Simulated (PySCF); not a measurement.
C4H14GaN (SMILES [H][Ga]([H])([H])<-[NH2]C(C)(C)C)

Input file:

```
{"job": {"kind": "uv", "xc": "PBE0", "basis": "def2-SVPD", "ip": false, "nstates": 15}, "charge": 0, "multiplicity": 1}
Ga     1.055730    -0.082950    -2.421474
N      1.022379    -0.048708    -0.274204
C     -0.220941     0.018073     0.542073
C      0.153521    -0.003565     2.024315
C     -0.944980     1.314924     0.198626
C     -1.083075    -1.190675     0.196593
H      1.553985    -0.880952    -0.010275
H      1.625235     0.740522    -0.032494
H      0.697421    -0.926157     2.284181
H     -0.747249     0.040912     2.654261
H      0.788239     0.857957     2.287498
H     -0.316195     2.192032     0.421477
H     -1.208593     1.350810    -0.867537
H     -1.865697     1.402047     0.793166
H     -1.346764    -1.197735    -0.870254
H     -0.556179    -2.132264     0.419872
H     -2.009499    -1.174688     0.788479
H      2.640478    -0.089678    -2.524589
H      0.314601     1.268009    -2.779674
H      0.310003    -1.443773    -2.730698
```

Run with:

```sh
OMP_NUM_THREADS=1 python probes_run.py task.json out
```

Geometry: PBE0-D3(BJ)/def2-SVP.

Theory: PBE0/def2-SVPD, SCF density, gas phase in PySCF.

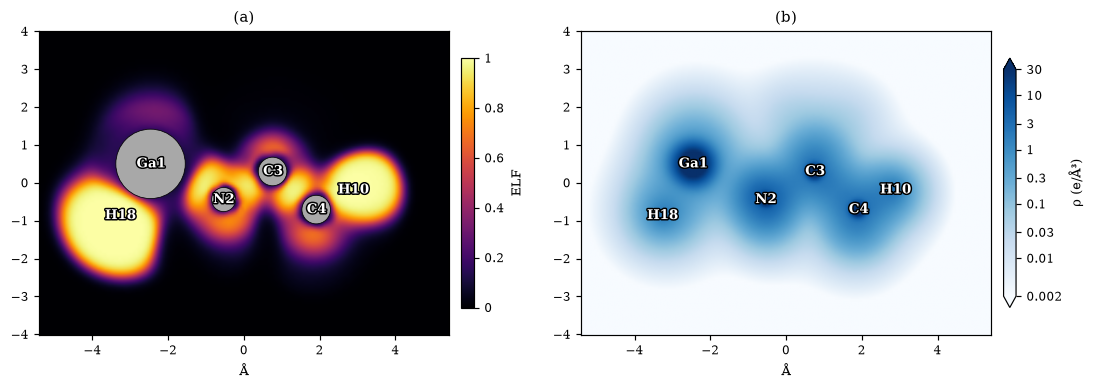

Figure 1. (a) electron localisation function; (b) electron density on the plane of atoms N2, C3 and C4. Grey discs cover the atomic cores in the ELF map.

Q: Interpret the plot.

A: The section cuts through Ga, N, C and H sites.
C–N (1.49 Å): ρ is about 1.8 e/Å³ halfway; the ELF peaks at about 0.95 between the atoms (localised, covalent bonding).
C–C (1.53 Å): ρ at the midpoint is about 1.7 e/Å³; the ELF peaks at about 0.95 between the atoms: a covalent bond.
Ga–N (2.15 Å): ρ at the midpoint is about 0.46 e/Å³; the ELF peaks at about 0.95 in the valence shell of N, 0.6 Å from its nucleus, and is about 0.30 at the midpoint.
C–H (1.10 Å): the density is about 1.9 e/Å³ at the midpoint; the ELF climbs to about 1 towards the hydrogen, as it does in any bond to H; an ordinary covalent bond to hydrogen.
Ga–H (1.59 Å): ρ is about 0.9 e/Å³ halfway; the ELF climbs to about 1 towards the hydrogen.

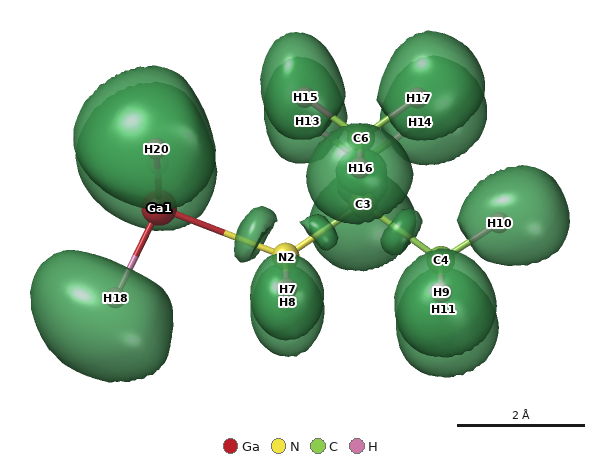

Figure 2. Isosurface of the ELF at 0.85 (green), seen from one side. Only the valence region is drawn (cores and ρ < 0.01 e/Å³ removed).

Q: What do the ELF domains correspond to?

A: The ELF exceeds this value in three regions between bonded C–C atoms (shared pairs), one region between bonded C–N atoms (shared pairs), 14 regions around hydrogen nuclei and one lobe of the valence shell of N pointing towards Ga.


 C–C (1.52 Å): the ELF peaks at about 0.95 between the atoms: localised, covalent bonding.

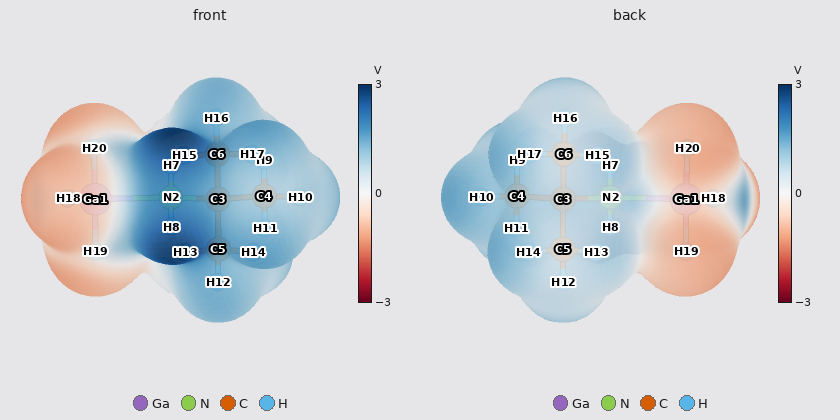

Figure 3. The molecular electrostatic potential painted on the density surface at 0.004 e/bohr³, seen from the front and from behind; the colour scale runs from red (negative) to blue (positive).

Q: Describe the electrostatic potential map.

A: The most negative region (about −1.1 V) lies over H18, H19 and H20, the most positive (about +2.9 V) over H7 and H8.

Q: What dipole moment does the calculation give?

A: Its dipole moment is 5.29 D.

The TDDFT PBE0/def2-SVPD run behind this (20 atoms in its input) needed 3.3 min of wall time on one thread of Intel Xeon at 2.5 GHz, with a peak memory of 1.1 GiB. The host was shared, so the time is rough.
